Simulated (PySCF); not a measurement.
## Spin–spin coupling calculation, with input and output: C5H12O

System: C5H12O (2-methyl-2-butanol), SMILES CCC(C)(C)O.
Method: PBE0/3-21G indirect spin-spin coupling, non-relativistic, gas phase (PySCF 2.14.0).

The geometry comes from this level: GFN2-xTB. It belongs to a series of runs on one base structure; here: PBE0/3-21G; grid level 1; aux def2-qzvpp-jkfit. Figures and captions count atoms from 1; the log counts them from 0 in places.

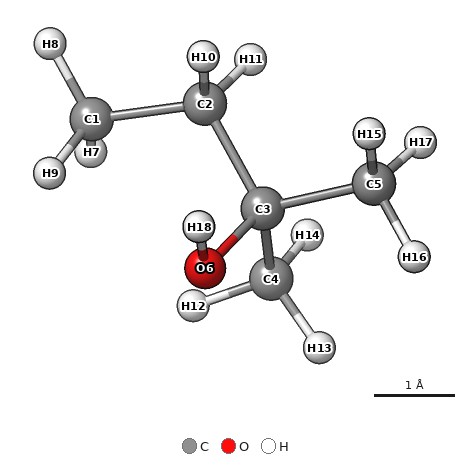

Fig. 1: The structure as given in the input (ball-and-stick view, seen at a tilt; atoms are numbered from 1 in the order of the input). Bond lengths as drawn: C–C 1.52 to 1.54 Å, C–H 1.09 Å, C–O 1.42 Å and H–O 0.96 Å.

Summary

| quantity | value |
| --- | --- |
| outcome | converged |
| total energy | −271.173145 hartree |
| HOMO | −6.98 eV |
| LUMO | 2.72 eV |
| dipole moment | 1.52 D |
| hardware | 1 CPU thread, shared host |
| wall time | 10 s |
| peak memory | 0.73 GiB |

Notes

Settings chosen away from the usual ones: PBE0/3-21G; grid level 1; aux def2-qzvpp-jkfit.

Input file
```
{"job": {"kind": "j", "xc": "PBE0", "basis": "3-21G", "grid": 1, "scf": {"aux": "def2-qzvpp-jkfit"}}, "charge": 0, "multiplicity": 1}
C      1.844405    -0.891526     0.346984
C      0.622228    -0.147586     0.873544
C     -0.328432     0.338085    -0.239974
C     -0.874900    -0.828444    -1.062480
C     -1.489304     1.115115     0.397132
O      0.368479     1.173127    -1.152310
H      1.568904    -1.865709    -0.046670
H      2.566883    -1.039245     1.146369
H      2.316056    -0.318871    -0.448098
H      0.957052     0.727851     1.439043
H      0.064670    -0.788492     1.558191
H     -0.071604    -1.288589    -1.628612
H     -1.616161    -0.461226    -1.766681
H     -1.333010    -1.569173    -0.413693
H     -1.114759     1.950619     0.987281
H     -2.140858     1.507011    -0.380198
H     -2.069311     0.465409     1.046643
H      0.720904     1.927962    -0.668129
```

The first line tells a small driver script what to run in PySCF; the rest is the geometry in Å.

Run as:
```bash
OMP_NUM_THREADS=1 python <driver script> task.json out
```

The program's output
```
final grid: 60744 points
cycle   1  E = -271.0874938025  dE =  3.727e-01  |g| = 6.432e-01  |ddm| = 3.677e+00
cycle   2  E = -271.0534512227  dE =  3.404e-02  |g| = 7.932e-01  |ddm| = 1.487e+00
cycle   3  E = -271.1720991863  dE = -1.186e-01  |g| = 6.796e-02  |ddm| = 8.915e-01
cycle   4  E = -271.1730106064  dE = -9.114e-04  |g| = 2.375e-02  |ddm| = 9.906e-02
cycle   5  E = -271.1731444550  dE = -1.338e-04  |g| = 1.350e-03  |ddm| = 2.818e-02
cycle   6  E = -271.1731449097  dE = -4.547e-07  |g| = 6.597e-04  |ddm| = 3.032e-03
cycle   7  E = -271.1731450148  dE = -1.051e-07  |g| = 1.207e-04  |ddm| = 7.843e-04
cycle   8  E = -271.1731450189  dE = -4.100e-09  |g| = 1.651e-05  |ddm| = 1.882e-04
cycle   9  E = -271.1731450190  dE = -8.254e-11  |g| = 5.352e-06  |ddm| = 3.398e-05
converged SCF energy = -271.1731450190

Indirect spin-spin couplings (Hz)
  i      j    bonds     total        FC       PSO       DSO        SD
  0 C    1 C    1     30.716    30.606    -0.096     0.206         -
  0 C    2 C    2     -1.509    -1.537    -0.015     0.043         -
  0 C    3 C    3      1.261     1.268    -0.025     0.017         -
  0 C    4 C    3      2.252     2.291     0.027    -0.066         -
  0 C    5 O    3     -0.275    -0.369     0.102    -0.008         -
  0 C    6 H    1     98.334    96.381     1.155     0.798         -
  0 C    7 H    1     97.838    95.869     1.223     0.747         -
  0 C    8 H    1    100.410    98.534     1.061     0.814         -
  0 C    9 H    2     -3.497    -3.503     0.118    -0.111         -
  0 C   10 H    2     -3.957    -3.940     0.115    -0.132         -
  0 C   11 H    4      0.467     0.277    -0.082     0.271         -
  0 C   14 H    4     -0.153    -0.045     0.112    -0.220         -
  0 C   15 H    4      1.352     1.532     0.151    -0.331         -
  0 C   17 H    4     -0.194    -0.123     0.009    -0.079         -
  1 C    2 C    1     32.304    32.448    -0.446     0.302         -
  1 C    3 C    2      0.198     0.251    -0.080     0.027         -
  1 C    4 C    2      2.544     2.641    -0.128     0.032         -
  1 C    5 O    2     -0.383    -0.759     0.388    -0.011         -
  1 C    6 H    2     -3.858    -3.870     0.104    -0.093         -
  1 C    7 H    2     -3.302    -3.296     0.110    -0.116         -
  1 C    8 H    2     -4.520    -4.588     0.132    -0.064         -
  1 C    9 H    1    100.680    98.551     1.035     1.095         -
  1 C   10 H    1    100.691    98.641     0.978     1.072         -
  1 C   11 H    3      1.087     1.077    -0.016     0.026         -
  1 C   12 H    3      5.163     5.393     0.176    -0.406         -
  1 C   13 H    3      1.287     1.211    -0.047     0.123         -
  1 C   14 H    3      2.210     2.153    -0.058     0.115         -
  1 C   15 H    3      5.660     5.909     0.154    -0.402         -
  1 C   16 H    3      0.587     0.554    -0.056     0.088         -
  1 C   17 H    3      0.251     0.123     0.026     0.103         -
  2 C    3 C    1     36.822    37.001    -0.459     0.280         -
  2 C    4 C    1     32.638    32.797    -0.432     0.273         -
  2 C    5 O    1     20.524    21.018    -0.323    -0.170         -
  2 C    6 H    3      0.801     0.785    -0.053     0.069         -
  2 C    7 H    3      6.347     6.528     0.138    -0.319         -
  2 C    8 H    3      2.527     2.432    -0.073     0.168         -
  2 C    9 H    2     -3.928    -4.029    -0.046     0.147         -
  2 C   10 H    2     -1.914    -2.070     0.012     0.144         -
  2 C   11 H    2     -4.902    -4.993    -0.001     0.092         -
  2 C   12 H    2     -4.576    -4.613    -0.041     0.078         -
  2 C   13 H    2     -1.525    -1.590    -0.019     0.084         -
  2 C   14 H    2     -3.949    -3.987    -0.022     0.060         -
  2 C   15 H    2     -4.286    -4.338    -0.017     0.069         -
  2 C   16 H    2     -2.186    -2.288     0.027     0.075         -
  2 C   17 H    2     -0.804    -0.760     0.192    -0.236         -
  3 C    4 C    2      0.485     0.564    -0.095     0.016         -
  3 C    5 O    2     -9.339    -9.384     0.058    -0.014         -
  3 C    6 H    4      0.268     0.112    -0.094     0.250         -
  3 C    9 H    3      3.880     4.120     0.188    -0.428         -
  3 C   10 H    3      0.888     0.832    -0.004     0.060         -
  3 C   11 H    1    100.393    98.475     1.016     0.903         -
  3 C   12 H    1    100.671    98.743     1.052     0.876         -
  3 C   13 H    1     97.991    95.970     1.138     0.883         -
  3 C   14 H    3      5.171     5.437     0.171    -0.438         -
  3 C   15 H    3      1.917     1.897    -0.026     0.046         -
  3 C   16 H    3      0.888     0.869    -0.034     0.053         -
  3 C   17 H    3      6.625     7.109     0.232    -0.716         -
  4 C    5 O    2     -0.503    -0.922     0.422    -0.003         -
  4 C    6 H    4     -0.419    -0.288     0.126    -0.256         -
  4 C    7 H    4     -0.191    -0.061     0.148    -0.279         -
  4 C    8 H    4     -0.487    -0.344     0.122    -0.264         -
  4 C    9 H    3      2.192     2.132    -0.048     0.109         -
  4 C   10 H    3      0.697     0.653    -0.047     0.090         -
  4 C   11 H    3      5.734     5.993     0.178    -0.436         -
  4 C   12 H    3      2.682     2.635    -0.040     0.088         -
  4 C   13 H    3      0.544     0.552    -0.015     0.007         -
  4 C   14 H    1     97.303    95.275     1.157     0.871         -
  4 C   15 H    1    100.815    98.910     1.050     0.855         -
  4 C   16 H    1     96.850    94.887     1.111     0.853         -
  4 C   17 H    3      0.215     0.148     0.027     0.039         -
  5 O    9 H    3     -0.402    -0.303    -0.085    -0.013         -
  5 O   10 H    3     -0.516    -0.834     0.065     0.253         -
  5 O   11 H    3     -1.676    -1.519    -0.088    -0.070         -
  5 O   12 H    3     -0.491    -0.386    -0.086    -0.019         -
  5 O   13 H    3     -7.913    -8.082    -0.084     0.254         -
  5 O   14 H    3     -0.377    -0.339    -0.046     0.009         -
  5 O   15 H    3     -0.119    -0.219     0.119    -0.019         -
  5 O   16 H    3     -1.446    -1.779     0.075     0.258         -
  5 O   17 H    1    -34.923   -24.712    -9.478    -0.732         -
  6 H    7 H    2    -14.028   -12.690     1.013    -2.352         -
  6 H    8 H    2    -13.783   -12.548     0.900    -2.136         -
  6 H    9 H    3      8.445    10.056     0.984    -2.596         -
  6 H   10 H    3      4.067     4.209    -0.111    -0.030         -
  6 H   11 H    5      1.245    -0.094    -1.033     2.372         -
  6 H   12 H    5     -0.557    -0.023     0.405    -0.939         -
  6 H   13 H    5      0.456    -0.003    -0.435     0.893         -
  6 H   14 H    5     -0.629     0.027     0.540    -1.196         -
  6 H   15 H    5     -0.723    -0.105     0.523    -1.142         -
  6 H   16 H    5     -0.347     0.007     0.284    -0.638         -
  6 H   17 H    5     -0.954     0.026     0.533    -1.512         -
  7 H    8 H    2    -14.046   -12.710     0.990    -2.327         -
  7 H    9 H    3      3.799     3.890    -0.118     0.028         -
  7 H   10 H    3      1.206     1.646     0.142    -0.582         -
  7 H   11 H    5     -0.534     0.026     0.401    -0.960         -
  7 H   12 H    5     -0.957    -0.096     0.649    -1.509         -
  7 H   13 H    5     -0.527     0.018     0.384    -0.929         -
  7 H   14 H    5     -0.406    -0.008     0.359    -0.757         -
  7 H   15 H    5     -0.371     0.350     0.590    -1.311         -
  7 H   16 H    5     -0.458     0.012     0.417    -0.886         -
  7 H   17 H    5     -0.389     0.076     0.279    -0.744         -
  8 H    9 H    3      1.463     1.833     0.106    -0.477         -
  8 H   10 H    3      8.529    10.144     1.000    -2.615         -
  8 H   11 H    5      0.611     0.023    -0.539     1.126         -
  8 H   12 H    5     -0.577     0.009     0.397    -0.983         -
  8 H   13 H    5     -0.542     0.054     0.385    -0.981         -
  8 H   14 H    5     -0.398     0.026     0.314    -0.737         -
  8 H   15 H    5     -0.702    -0.068     0.492    -1.125         -
  8 H   16 H    5     -0.657     0.015     0.549    -1.221         -
  8 H   17 H    5      0.332     0.051    -0.422     0.703         -
  9 H   10 H    2    -13.611   -12.826     0.818    -1.602         -
  9 H   11 H    4     -1.294    -0.353     0.672    -1.613         -
  9 H   12 H    4      0.425     1.442     0.810    -1.827         -
  9 H   13 H    4     -0.642     0.193     0.626    -1.460         -
  9 H   14 H    4      0.781    -0.167    -0.821     1.769         -
  9 H   15 H    4     -0.884    -0.058     0.594    -1.420         -
  9 H   16 H    4     -0.393    -0.154     0.096    -0.334         -
  9 H   17 H    4      1.023    -0.141    -0.857     2.021         -
 10 H   11 H    4     -0.563    -0.129     0.225    -0.659         -
 10 H   12 H    4     -0.829    -0.030     0.586    -1.385         -
 10 H   13 H    4      0.873     0.061    -0.763     1.575         -
 10 H   14 H    4     -0.345    -0.150     0.062    -0.258         -
 10 H   15 H    4     -0.711     0.143     0.613    -1.467         -
 10 H   16 H    4      1.014     0.217    -0.753     1.550         -
 10 H   17 H    4     -1.538    -0.545     0.724    -1.717         -
 11 H   12 H    2    -14.131   -13.026     0.902    -2.008         -
 11 H   13 H    2    -13.460   -12.256     0.922    -2.126         -
 11 H   14 H    4      1.468     2.538     0.805    -1.875         -
 11 H   15 H    4     -0.958    -0.120     0.584    -1.422         -
 11 H   16 H    4     -0.635     0.283     0.646    -1.564         -
 11 H   17 H    4     -1.654     0.106     0.702    -2.462         -
 12 H   13 H    2    -13.517   -12.290     0.955    -2.181         -
 12 H   14 H    4     -0.798     0.107     0.615    -1.519         -
 12 H   15 H    4      0.683    -0.179    -0.749     1.611         -
 12 H   16 H    4     -0.386    -0.169     0.028    -0.246         -
 12 H   17 H    4     -1.880    -0.208     0.719    -2.391         -
 13 H   14 H    4     -0.884     0.010     0.609    -1.503         -
 13 H   15 H    4     -0.581    -0.150     0.209    -0.639         -
 13 H   16 H    4      0.815     0.191    -0.629     1.253         -
 13 H   17 H    4      1.454     2.999     0.945    -2.490         -
 14 H   15 H    2    -13.231   -12.066     0.948    -2.114         -
 14 H   16 H    2    -13.853   -12.670     0.947    -2.130         -
 14 H   17 H    4      0.876    -0.127    -0.759     1.762         -
 15 H   16 H    2    -13.894   -12.664     0.954    -2.185         -
 15 H   17 H    4     -0.599    -0.133     0.093    -0.560         -
 16 H   17 H    4     -1.695    -0.609     0.703    -1.788         -
```

Hardware used: one thread of Intel Xeon at 2.7 GHz. The machine was shared with other jobs.
